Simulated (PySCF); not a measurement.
**Atomic calculation, with input and output: Yb⁴⁰⁺**

System: Yb⁴⁰⁺, configuration 1s2 2s2 2p6 3s2 3p6 3d10 4s2, multiplicity 1.
Method: unrestricted LDA, even-tempered 17s11p8d4f4g, non-relativistic, point nucleus (PySCF).

## The input
```python
from pyscf import gto, scf, dft, mp, cc
mol = gto.M(atom="Yb 0 0 0", charge=40, spin=0, symmetry="D2h",
            basis=gto.etbs([(0, 17, 4.3, 2.5), (1, 11, 5.6, 2.5), (2, 8, 10, 2.5), (3, 4, 26, 2.7), (4, 4, 39, 2.7)]))
mf = dft.UKS(mol, xc="LDA,VWN")
mf.irrep_nelec = {'Ag': (6, 6), 'B1g': (1, 1), 'B2g': (1, 1), 'B3g': (1, 1), 'B1u': (2, 2), 'B2u': (2, 2), 'B3u': (2, 2)}
mf.kernel()
```

The script is an equivalent of what the driver set up; the driver started from orbitals of its own, so the log can be shorter than this script's would be, and it computed the properties (radii, ⟨L²⟩, response) afterwards. It held the occupations shell by shell, which the script's counts by irreducible representation don't always enforce.

Hardware: 1 CPU thread, shared host.

## Log (extracts)
```
damping factor = 0
level_shift factor = 0
DIIS = <class 'pyscf.scf.diis.CDIIS'>
diis_start_cycle = 1
diis_space = 10
diis_damp = 0
SCF conv_tol = 1e-09
SCF conv_tol_grad = None
number electrons alpha = 15  beta = 15
XC functionals = LDA,VWN
    P. A. M. Dirac.,  Math. Proc. Cambridge Philos. Soc. 26, 376 (1930)
    F. Bloch.,  Z. Phys. 57, 545 (1929)
    S. H. Vosko, L. Wilk, and M. Nusair.,  Can. J. Phys. 58, 1200 (1980)
cycle= 1 E= -12381.7581730283  delta_E= -0.0236  |g|= 0.0643  |ddm|= 0.111
cycle= 2 E= -12381.7581937448  delta_E= -2.07e-05  |g|= 0.012  |ddm|= 0.00638
cycle= 3 E= -12381.7581947833  delta_E= -1.04e-06  |g|= 0.000605  |ddm|= 0.000882
cycle= 4 E= -12381.758194786  delta_E= -2.67e-09  |g|= 6.87e-07  |ddm|= 3.45e-05
cycle= 5 E= -12381.758194786  delta_E= -7.28e-12  |g|= 1.9e-08  |ddm|= 1.92e-08
converged SCF energy = -12381.758194786  <S^2> = -8.8817842e-15  2S+1 = 1
```

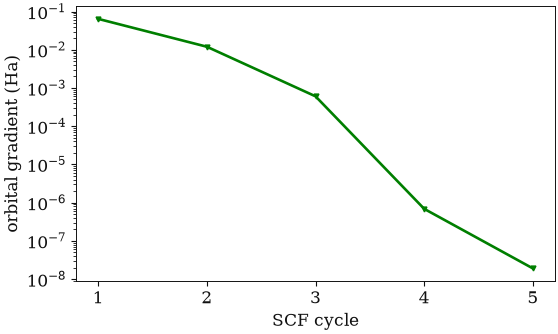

Fig. 1: Convergence: orbital gradient against the SCF cycle. The residual falls at every step. It goes from 0.064 to 1.9×10⁻⁸ in 5 steps.

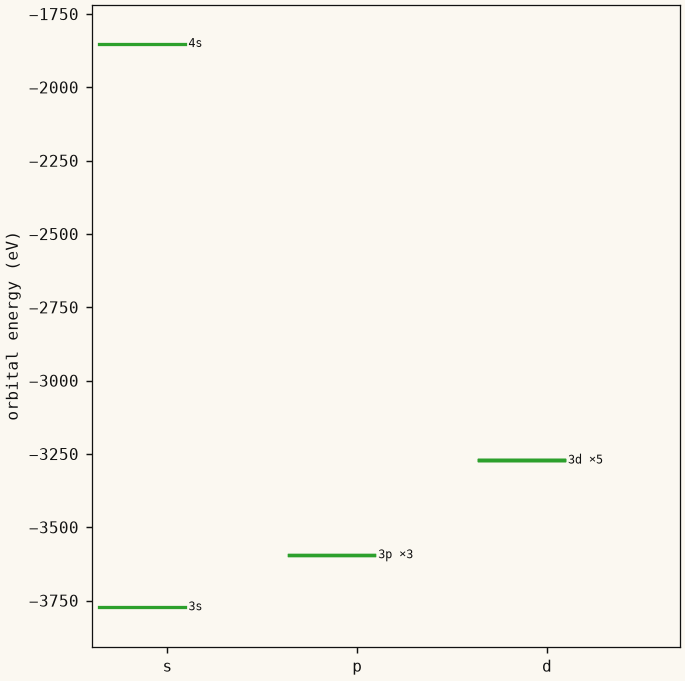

Fig. 2: Orbital energies of the mean field, from the top down to −3773 eV, by angular momentum; ×n counts the orbitals under one label. The highest filled orbital is 4s at −1852 eV, the lowest empty one p at −1780 eV.

## Summary

```tsv
quantity	value
outcome	converged
total energy	−12381.7582 hartree
kinetic energy	12378.5624 hartree
SCF iterations	5
CPU time	1.8 s (integrals apart)
```

## Remarks

Relativity is left out, which matters for an atom this heavy.
